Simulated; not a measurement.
# Quasi-harmonic thermodynamics of CdTe (F-43m)

How much does CdTe expand with temperature?

Calculated with an electronic-structure code; DFT RPBE, scalar-relativistic, plane waves, PAW.

The database entry behind the starting cell differs from later determinations by our own check (an axis about 1.1 % short against later determinations), so it need not match the best structure at ambient conditions.

## 1. Set-up

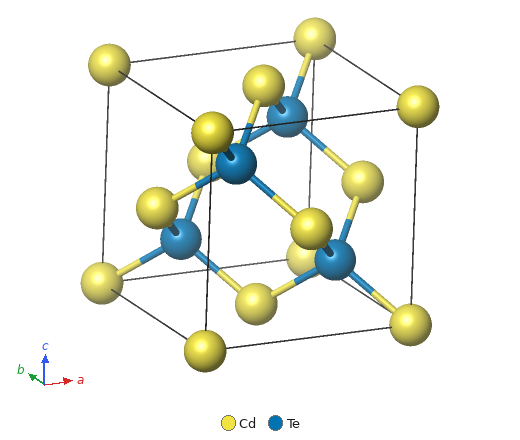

Start, viewed slightly off an axis; cadmium yellow, tellurium blue. This picture shows the conventional cell, with its axes. Bonds to atoms that aren't drawn are left out. Some periodic images of atoms are drawn too.

Coordinates:

```cif
data_structure
_symmetry_space_group_name_H-M 'F-43m'
_symmetry_Int_Tables_number 216
_cell_length_a 6.4100
_cell_length_b 6.4100
_cell_length_c 6.4100
_cell_angle_alpha 90.000
_cell_angle_beta 90.000
_cell_angle_gamma 90.000
_cell_volume 263.37
loop_
_atom_site_label
_atom_site_type_symbol
_atom_site_symmetry_multiplicity
_atom_site_Wyckoff_symbol
_atom_site_fract_x
_atom_site_fract_y
_atom_site_fract_z
_atom_site_occupancy
Cd1 Cd 4 a 0.00000 0.00000 0.00000 1
Te1 Te 4 d 0.25000 0.25000 0.75000 1
```

## 2. A first coarse run

A cheap single point shows whether the cell is a metal or an insulator and how far it is from rest; that sets the k-mesh and the occupations of what follows.

Contents of input.yaml:

```yaml
crystal:
  lattice:
    - [0.0, 3.205, 3.205]
    - [3.205, 0.0, 3.205]
    - [3.205, 3.205, 0.0]
  atoms:
    - { symbol: Cd, position: [0.0, 0.0, 0.0] }
    - { symbol: Te, position: [0.25, 0.25, 0.25] }
kpoints:
  mp_grid: { grid: [6, 6, 6] }
hamiltonian:
  xc: rpbe
scf:
  occupations: { method: gaussian, width: 0.1 }
output:
  forces: true
  stress: true
  eigenvalues: true
```

Run with:

```bash
dft run input.yaml --threads 2 --pin off --max-ram 5120MiB --backend cpu --events-out ev --progress --plain --runs-dir out
```

Numbers of over 12 decimals in the logs are rounded to 6 here.

The log of the run:

```text
Engine: dft, aarch64-unknown-linux-gnu
Pseudopotentials: kind: paw
Pseudopotential: Cd, paw, valence charge 20, recommended cutoff 420 eV (normal), Cd.paw
Pseudopotential: Te, paw, valence charge 16, recommended cutoff 420 eV (normal), Te.paw
Functional definition: RPBE
  parameter kappa = 0.804
  parameter beta = 0.066725
  exchange = rpbe_x(kappa = kappa, mu = beta*pi^2/3)
  correlation = pbe_c(beta = beta)
Crystal: 2 atoms, lattice volume = 65.844 Å³
Basis set: ecut = 420 eV, 1243 PW (Γ), exchange–correlation on 64×64×64 points (8 copies of the dense FFT grid, shifted against one another)
Bands: 22, of which v1, the nominal top of the filled ones, is band 18 counted from 1 (17 counted from 0)
Symmetry: 24 space group operations
Space group: F-43m (ITA 216), of the structure as read, at distance tolerance 4.0e-5 Å
k-points: 16 of 216 (time reversal used)
Non-local potential: Cd, projectors of the file, l = 0: 3, l = 1: 2, l = 2: 2, l = 3: 1
Non-local potential: Te, projectors of the file, l = 0: 2, l = 1: 2, l = 2: 2, l = 3: 2
PAW form: soft (Blöchl's): semilocal exchange-correlation on the pseudo side does not see the compensation charge
PAW frozen core: Cd, regenerated for the run's functional, and the local potential with it (the file was generated under x = pbe(κ = 0.804, μ = 0.219515), c = pbe(β = 0.066725))
PAW frozen core: Te, regenerated for the run's functional, and the local potential with it (the file was generated under x = pbe(κ = 0.804, μ = 0.219515), c = pbe(β = 0.066725))
PAW one-centre angular grid: Cd, 590 points (default); XC on 64 Gauss nodes
PAW one-centre angular grid: Te, 590 points (default); XC on 64 Gauss nodes
Initial density: superposition of atomic densities (neutral atoms: chi_scale 0, normalization atom), corrected by the library's trained network
Initial wavefunctions: pseudopotential atomic-orbital guess
Functional: x = rpbe, c = pbe(β = 0.066725)
SCF iter   1: F=—  HF=-15252.390435 eV  |F-HF|=—  |Δ(HF+E_count)|=         —  Δρ=2.65e-3  dr2=3.56e-3  ethr=1.77e-3  ⟨swp⟩=5.9  Hψ=1641  notcnv=0
preconditioner: auto → none  [insulator: Δε(μ)=1.010 eV  Ē_g=11.669 eV  σ=0.100 eV  W_gap=1.00  n_scr=14 (ndim 8)  ℏωp=19.4 eV  f_vac=0.179  D(μ)=0.00/eV (n_scr^D=0)  ε∞_Penn≈3.8]
SCF iter   2: F=—  HF=-15252.389732 eV  |F-HF|=—  |Δ(HF+E_count)|=   7.03e-4  Δρ=1.00e-3  dr2=4.49e-4  ethr=9.88e-6  ⟨swp⟩=2.0  Hψ=754  notcnv=0
SCF iter   3: F=—  HF=-15252.389664 eV  |F-HF|=—  |Δ(HF+E_count)|=   6.89e-5  Δρ=3.80e-4  dr2=4.06e-5  ethr=1.25e-6  ⟨swp⟩=2.1  Hψ=578  notcnv=0
SCF iter   4: F=—  HF=-15252.389717 eV  |F-HF|=—  |Δ(HF+E_count)|=   5.31e-5  Δρ=8.14e-5  dr2=3.56e-6  ethr=1.13e-7  ⟨swp⟩=2.0  Hψ=496  notcnv=0
iter 5 did not close the SCF: its close was put off for the readings that it lacked (scf_convergence_deferred on its scf_iter line)
SCF iter   5: F=-15252.389720 eV  HF=-15252.389720 eV  |F-HF|=2.75e-7  |Δ(HF+E_count)|=   3.24e-6  Δρ=1.36e-5  dr2=9.67e-8  ethr=9.89e-9  ⟨swp⟩=2.0  Hψ=496  notcnv=0
SCF iter   6: F=-15252.389720 eV  HF=-15252.389720 eV  |F-HF|=2.67e-8  |Δ(HF+E_count)|=   3.08e-7  Δρ=3.48e-6  dr2=5.09e-9  ethr=2.69e-10  ⟨swp⟩=3.2  Hψ=1411  notcnv=0
SCF 1 converged in 6 iterations: F = -15252.389720 eV  dr2 = 5.09e-9
  greatest PAW one-centre occupation: 1.000 electrons in one spin orbital (limit 2), on the Cd atom at site 0 (counted from 0), in its partial waves of l = 0
SCF converged after 6 iterations
Free energy (F): -15252.389720 eV
Harris-Foulkes:  -15252.389720 eV  (|F-HF|=2.67e-8)
Internal energy: -15252.389720 eV  (E = F + TS)
E sigma→0 (E₀):  -15252.389720 eV
Fermi energy:    8.572535 eV
--- Per-component energies (eV) ---
  E_band       = -771.636274
  E_kinetic    = 686.329514
  E_local      = -5346.860481  (includes V_loc(G=0)·N_el)
  E_nonlocal   = -278.785216
  E_hartree    = 2706.723279
  E_xc         = -302.125122
  E_vxc        = -326.412924  (∫ρ·V_xc dr)
  E_paw        = -8762.775030  (= ΣΔE_a)
  E_vpaw       = -919.351191  (= ΣTr[D̂ρ^β])
  E_aug_tail   = -0.000199  (compensation charges beyond the density's cutoff)
  E_ewald      = -3954.745301
  E_core_change = -0.151164  (= ΣΔE_core)
  E_smearing   = -0.000000  (= −TS)
  E_closure    = 0.000000  (closes the sum)
  Σ components = -15252.389720   (vs F -15252.389720, Δ=0.00e0)
--- Forces (eV/Å), atoms counted from 1 ---
  atom   1  Cd     0.00000000    -0.00000000     0.00000000
  atom   2  Te    -0.00000000     0.00000000     0.00000000
  max |Σ_I F_I| component: 1.23e-16 eV/Å
--- Stress (GPa, compression-positive) ---
        6.008920       0.000000      -0.000000
        0.000000       6.008920       0.000000
       -0.000000       0.000000       6.008920
  P = ⅓ Tr σ = 6.0089 GPa (60.089 kbar)
--- Band table (eV; the first three rows and the last of 16) ---
  k-point 0: bands = [... 14 lower, -0.0649, 8.0549, 8.0549, 8.0549, 9.0796, 12.7074, 12.7074, 12.7074]
  k-point 1: bands = [... 14 lower, -0.0662, 6.3218, 7.8140, 7.8140, 10.1038, 12.9129, 13.0593, 13.0593]
  k-point 2: bands = [... 14 lower, 0.0428, 4.3943, 7.4123, 7.4123, 10.1387, 13.3538, 13.3538, 14.5679]
  k-point 15: bands = [... 14 lower, 0.5446, 3.7222, 5.7490, 5.8367, 11.8969, 11.9603, 14.9167, 15.2182]
```

The job ended after 1.8 s (2 threads of Arm Neoverse V1, shared host; peak memory 0.32 GiB; 2.9 s of CPU time).

Numbers from this step:

* pressure: 6.009 GPa
* gap on the k-mesh: 1.025 eV
* volume per atom: 32.92 Å³

The start is under 6.0 GPa at this level and looks like an insulator or semiconductor on this mesh.

## 3. Finding the static equilibrium

Phonons are second derivatives about a minimum, so cell and atoms are relaxed first, inside the symmetry of the start.

input.yaml, the sections that differ from step 2:

```yaml
kpoints:
  mp_grid: { grid: [8, 8, 8] }
scf:
  occupations: { method: gaussian, width: 0.02 }
relax:
  adjacent_minimum: "off"
  f_tol: 0.005
  max_steps: 80
  cell: { stress_tol: 0.05 }
# crystal, hamiltonian, output: as in step 2
```

The log of the run:

```text
[...]
Crystal: 2 atoms, lattice volume = 65.844 Å³
Basis set: ecut = 420 eV, 1243 PW (Γ), exchange–correlation on 64×64×64 points (8 copies of the dense FFT grid, shifted against one another)
Bands: 22, of which v1, the nominal top of the filled ones, is band 18 counted from 1 (17 counted from 0)
Symmetry: 24 space group operations
[...]
k-points: 29 of 512 (time reversal used)
[...]
SCF iter   1: F=—  HF=-15252.395436 eV  |F-HF|=—  |Δ(HF+E_count)|=         —  Δρ=2.64e-3  dr2=3.67e-3  ethr=1.77e-3  ⟨swp⟩=6.3  Hψ=3074  notcnv=0
[...]
SCF iter   6: F=-15252.394656 eV  HF=-15252.394656 eV  |F-HF|=3.14e-8  |Δ(HF+E_count)|=   3.52e-7  Δρ=3.36e-6  dr2=4.72e-9  ethr=2.41e-10  ⟨swp⟩=3.0  Hψ=2421  notcnv=0
SCF 1 converged in 6 iterations: F = -15252.394656 eV  dr2 = 4.72e-9
[...]
relax step   1: F+E_penalty+E_count = -15252.39465582 eV  Δ(F+E_penalty+E_count) = +0.000e0 eV  max|allowed force component| = 9.136e-17 eV/Å  Δτ_max = 0.0000 Å  P = +5.989 GPa  Ω = 65.844 Å³  (6 SCF iters, dr2 threshold 1.00e-7 eV, accepted)
Crystal: 2 atoms, lattice volume = 75.950 Å³
Basis set: ecut = 420 eV, 1459 PW (Γ), exchange–correlation on 64×64×64 points (8 copies of the dense FFT grid, shifted against one another)
[...]
iter 1 solved again at ethr=1.43e-5 eV; its pass at ethr=3.10e-3 eV (dr2=5.15e-3 eV) is discarded
[...]
SCF iter   6: F=-15252.555819 eV  HF=-15252.555818 eV  |F-HF|=2.42e-7  |Δ(HF+E_count)|=   4.00e-6  Δρ=6.73e-6  dr2=3.87e-8  ethr=5.56e-10  ⟨swp⟩=7.2  Hψ=2985  notcnv=0
SCF 2 converged in 6 iterations: F = -15252.555819 eV  dr2 = 3.87e-8
relax step   2: F+E_penalty+E_count = -15252.55581868 eV  Δ(F+E_penalty+E_count) = -1.612e-1 eV  max|allowed force component| = 1.590e-17 eV/Å  Δτ_max = 0.0000 Å  P = -0.039 GPa  Ω = 75.950 Å³  energy of the carried Pulay correction = -2.253e-3 eV  (6 SCF iters, dr2 threshold 2.00e-7 eV, accepted)
[...]
SCF iter   7: F=-15252.557581 eV  HF=-15252.557581 eV  |F-HF|=3.37e-10  |Δ(HF+E_count)|=  7.00e-10  Δρ=1.19e-7  dr2=5.75e-12  ethr=1.00e-12  ⟨swp⟩=7.0  Hψ=2959  notcnv=0
SCF 3 converged in 7 iterations: F = -15252.557581 eV  dr2 = 5.75e-12
relax step   3: F+E_penalty+E_count = -15252.55758104 eV  Δ(F+E_penalty+E_count) = -1.762e-3 eV  max|allowed force component| = 2.053e-17 eV/Å  Δτ_max = 0.0000 Å  P = -0.050 GPa  Ω = 75.950 Å³  stress off target by 4.97e-2 GPa  SCF on the basis re-selected at this cell (its energy is not comparable with the rows above)  (7 SCF iters)
basis re-selected at this cell: Δ(F+E_penalty+E_count) = -1.762e-3 eV, ΔP = -0.011 GPa vs the last step (what re-selecting the basis moved, of the pressure what is left beyond the Pulay correction that the steps carried, after the strain that the cell walked since its last selection, with what the two solves' SCF thresholds leave and, on support functions, any second-order correction that the steps lacked; it is no m [...]
SCF converged after 7 iterations
Free energy (F): -15252.557581 eV
[...]
Internal energy: -15252.557581 eV  (E = F + TS)
E sigma→0 (E₀):  -15252.557581 eV
Fermi energy:    6.422699 eV
[...]
--- Stress (GPa, compression-positive) ---
       -0.049732      -0.000000      -0.000000
       -0.000000      -0.049732       0.000000
       -0.000000       0.000000      -0.049732
  P = ⅓ Tr σ = -0.0497 GPa (-0.497 kbar)
--- Band table (eV; the first three rows and the last of 29) ---
  k-point 0: bands = [... 14 lower, -1.6672, 6.1227, 6.1227, 6.1227, 6.7219, 10.8591, 10.8591, 10.8591]
  k-point 1: bands = [... 14 lower, -1.6676, 5.0169, 6.0160, 6.0160, 7.5825, 10.8270, 11.0392, 11.0392]
  k-point 2: bands = [... 14 lower, -1.6670, 3.7252, 5.7850, 5.7850, 8.0202, 11.3462, 11.3462, 11.4322]
  k-point 28: bands = [... 14 lower, -1.2302, 2.4772, 4.2445, 4.3903, 10.0330, 10.9886, 11.6613, 12.6277]
--- Relaxed structure (2 steps of the walk, 2 accepted, 1 SCFs on fresh bases) ---
  F+E_penalty+E_count = -15252.55758104 eV   max|allowed force component| = 2.053e-17 eV/Å   (the final SCF, on the basis selected at the relaxed cell)
  cell:  # Å, volume = 75.9504 Å³
    - [0, 3.361244, 3.361244]
    - [3.361244, 0, 3.361244]
    - [3.361244, 3.361244, 0]
  atoms:
    - { symbol: Cd, position: [0, 0, 0] }
    - { symbol: Te, position: [0.25, 0.25, 0.25] }
```

Wall time 8.1 s (2 threads); peak memory 0.4 GiB; 16 s of CPU time.

Step by step:

| step | energy less that of the first step (eV) | largest force component (eV/Å) | pressure (GPa) | volume (Å³) |
| --- | --- | --- | --- | --- |
| 1 | 0.0000 | 0.0000 | 5.99 | 65.84 |
| 2 | -0.1612 | 0.0000 | -0.04 | 75.95 |
| 3* | -0.1629 | 0.0000 | -0.05 | 75.95 |

Relaxation steps marked * repeat the geometry before them on a plane-wave basis chosen anew for their cell, so energy and pressure can jump there.

The run keeps the 24 symmetry operations that it works with, so distortions that break them were not tested.

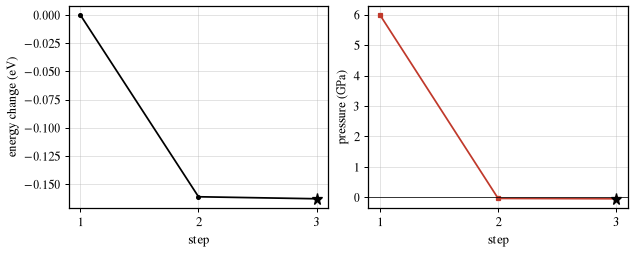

Energy and pressure along the relaxation. Stars mark steps on a basis chosen anew.

| conventional cell, symmetrised | before | after | change |
| --- | --- | --- | --- |
| a (Å) | 6.410 | 6.722 | +4.9 % |
| b (Å) | 6.410 | 6.722 | +4.9 % |
| c (Å) | 6.410 | 6.722 | +4.9 % |
| volume (Å³/atom) | 32.92 | 37.98 | +15.3 % |

The relaxed structure:

```cif
data_structure
_symmetry_space_group_name_H-M 'P 1'
_symmetry_Int_Tables_number 1
_cell_length_a 4.7535
_cell_length_b 4.7535
_cell_length_c 4.7535
_cell_angle_alpha 60.000
_cell_angle_beta 60.000
_cell_angle_gamma 60.000
_cell_volume 75.95
loop_
_atom_site_label
_atom_site_type_symbol
_atom_site_fract_x
_atom_site_fract_y
_atom_site_fract_z
_atom_site_occupancy
Cd1 Cd 0.00000 0.00000 0.00000 1
Te2 Te 0.25000 0.25000 0.25000 1
```

Numbers from this step:

- pressure: -0.04973 GPa
- gap on the k-mesh: 0.5992 eV
- volume per atom: 37.98 Å³

The relaxation ends with a pressure of -0.05 GPa.

## 4. A second relaxation

The relaxation is run once more from where the first one ended, as the script does after a large change of volume or of the gap, with mesh and occupations reviewed.

input.yaml, the sections that differ from step 3:

```yaml
crystal:
  lattice:
    - [0.0, 3.36124375, 3.36124375]
    - [3.36124375, 0.0, 3.36124375]
    - [3.36124375, 3.36124375, 0.0]
  atoms:
    - { symbol: Cd, position: [0.0, 0.0, 0.0] }
    - { symbol: Te, position: [0.25, 0.25, 0.25] }
kpoints:
  mp_grid: { grid: [10, 10, 10] }
output:
  forces: true
  stress: true
  eigenvalues: true
  write_density: true
  write_potential: true
  elf: true
  volumetric_format: npy
# hamiltonian, scf, relax: as in step 3
```

The log of the run:

```text
[...]
Crystal: 2 atoms, lattice volume = 75.950 Å³
Basis set: ecut = 420 eV, 1459 PW (Γ), exchange–correlation on 64×64×64 points (8 copies of the dense FFT grid, shifted against one another)
Bands: 22, of which v1, the nominal top of the filled ones, is band 18 counted from 1 (17 counted from 0)
Symmetry: 24 space group operations
[...]
k-points: 47 of 1000 (time reversal used)
[...]
SCF iter   1: F=—  HF=-15252.558413 eV  |F-HF|=—  |Δ(HF+E_count)|=         —  Δρ=2.31e-3  dr2=3.48e-3  ethr=1.77e-3  ⟨swp⟩=6.3  Hψ=4931  notcnv=0
[...]
SCF iter   6: F=-15252.558194 eV  HF=-15252.558194 eV  |F-HF|=1.12e-7  |Δ(HF+E_count)|=   6.94e-7  Δρ=4.57e-6  dr2=9.54e-9  ethr=2.78e-10  ⟨swp⟩=10.3  Hψ=7111  notcnv=0
SCF 1 converged in 6 iterations: F = -15252.558194 eV  dr2 = 9.54e-9
[...]
relax step   1: F+E_penalty+E_count = -15252.55819415 eV  Δ(F+E_penalty+E_count) = +0.000e0 eV  max|allowed force component| = 8.327e-17 eV/Å  Δτ_max = 0.0000 Å  P = -0.050 GPa  Ω = 75.950 Å³  (6 SCF iters, dr2 threshold 1.00e-7 eV, accepted)
[...]
SCF iter   1: F=—  HF=-15252.558201 eV  |F-HF|=—  |Δ(HF+E_count)|=         —  Δρ=4.61e-6  dr2=1.00e-8  ethr=9.87e-8  ⟨swp⟩=4.0  Hψ=7713  notcnv=0
eigensolver tolerance schedule: the retry pair's looser diagonalisation over-reported the residual by 3540.25 of it (diagonalisation noise at 0.13 of the residual, at the tolerance the schedule requests for it); recorded, not acted on — ethr = c·dr2/N_el stays at c = 1.0e-1
[...]
SCF iter   2: F=—  HF=-15252.558194 eV  |F-HF|=—  |Δ(HF+E_count)|=   6.77e-6  Δρ=2.54e-6  dr2=3.05e-9  ethr=2.79e-11  ⟨swp⟩=3.1  Hψ=2237  notcnv=0
[...]
SCF iter   5: F=-15252.558194 eV  HF=-15252.558194 eV  |F-HF|=1.07e-10  |Δ(HF+E_count)|=   1.18e-9  Δρ=7.90e-8  dr2=7.03e-12  ethr=1.00e-12  ⟨swp⟩=7.2  Hψ=4936  notcnv=0
SCF 2 converged in 5 iterations: F = -15252.558194 eV  dr2 = 7.03e-12
relax step   2: F+E_penalty+E_count = -15252.55819418 eV  Δ(F+E_penalty+E_count) = -3.325e-8 eV  max|allowed force component| = 8.211e-17 eV/Å  Δτ_max = 0.0000 Å  P = -0.050 GPa  Ω = 75.950 Å³  stress off target by 4.96e-2 GPa  SCF on the basis re-selected at this cell (its energy is not comparable with the rows above)  (5 SCF iters)
[...]
SCF converged after 5 iterations
Free energy (F): -15252.558194 eV
[...]
Internal energy: -15252.558194 eV  (E = F + TS)
E sigma→0 (E₀):  -15252.558194 eV
Fermi energy:    6.422311 eV
[...]
--- Stress (GPa, compression-positive) ---
       -0.049637       0.000000       0.000000
       -0.000000      -0.049637       0.000000
       -0.000000       0.000000      -0.049637
  P = ⅓ Tr σ = -0.0496 GPa (-0.496 kbar)
--- Band table (eV; the first three rows and the last of 47) ---
  k-point 0: bands = [... 14 lower, -1.6668, 6.1222, 6.1222, 6.1222, 6.7217, 10.8589, 10.8589, 10.8589]
  k-point 1: bands = [... 14 lower, -1.6671, 5.2855, 6.0518, 6.0518, 7.4070, 10.8128, 10.9794, 10.9794]
  k-point 2: bands = [... 14 lower, -1.6672, 4.2212, 5.8814, 5.8814, 7.9323, 11.0757, 11.2370, 11.2370]
  k-point 46: bands = [... 14 lower, -1.2346, 2.4652, 4.2791, 4.4106, 9.8850, 10.5495, 12.1774, 12.8168]
--- Relaxed structure (1 steps of the walk, 1 accepted, 1 SCFs on fresh bases) ---
[...]
cell:  # Å, volume = 75.9504 Å³
    - [0.0, 3.36124375, 3.36124375]
    - [3.36124375, 0.0, 3.36124375]
    - [3.36124375, 3.36124375, 0.0]
  atoms:
    - { symbol: Cd, position: [0.0, 0.0, 0.0] }
    - { symbol: Te, position: [0.25, 0.25, 0.25] }
```

The job ended after 9.8 s (2 threads; peak memory 0.42 GiB; 19 s of CPU time).

Little changed from the start: no atom moved by 0.005 Å and no cell edge by 0.1 %.

This step gave:

| Quantity | Value |
| --- | --- |
| pressure | -0.04964 GPa |
| gap on the k-mesh | 0.5995 eV |

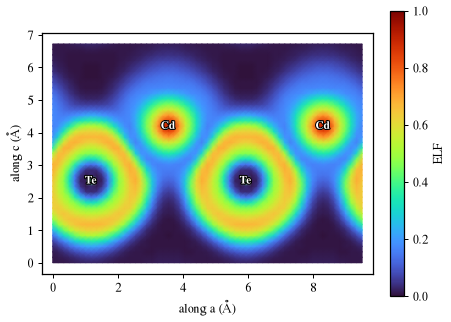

ELF in the ac plane of a cell with a along [110], b along [-110] and c along [001] of the cube at fractional y = 0.000, with atoms of Cd and Te within 0.2 Å of it. It is the smooth field of the valence electrons, not physical close to the nuclei. The map starts off the cell's origin, so that atoms lie inside it.

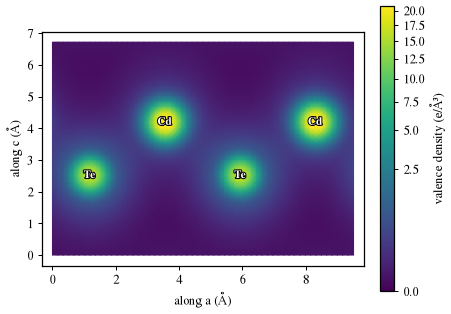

Valence density in the ac plane of a cell with a along [110], b along [-110] and c along [001] of the cube at fractional y = 0.000, with atoms of Cd and Te within 0.2 Å of it. It is the smooth field of the valence electrons, not physical close to the nuclei. The map starts off the cell's origin, so that atoms lie inside it. The colour scale is stretched toward low values.

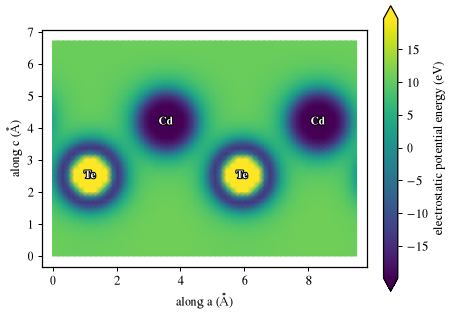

Electrostatic potential energy in the ac plane of a cell with a along [110], b along [-110] and c along [001] of the cube at fractional y = 0.000, with atoms of Cd and Te within 0.2 Å of it. With pseudopotentials it is smooth inside the atoms' cores, unlike the true potential. The map starts off the cell's origin, so that atoms lie inside it.

(Part 1 of 3 ends here.)

[Logs are printed without paths, hosts, clocks, repeated set-up lines and the standing remarks that a program may print on its own settings, such as how far it seeks lower states.]

[Hosts, paths, dates, database ids (printed as entryN), source tags and the programs' standing remarks are cut or masked in the printed files.]

[A step with changed settings may run another functional than the one named; its input shows which.]
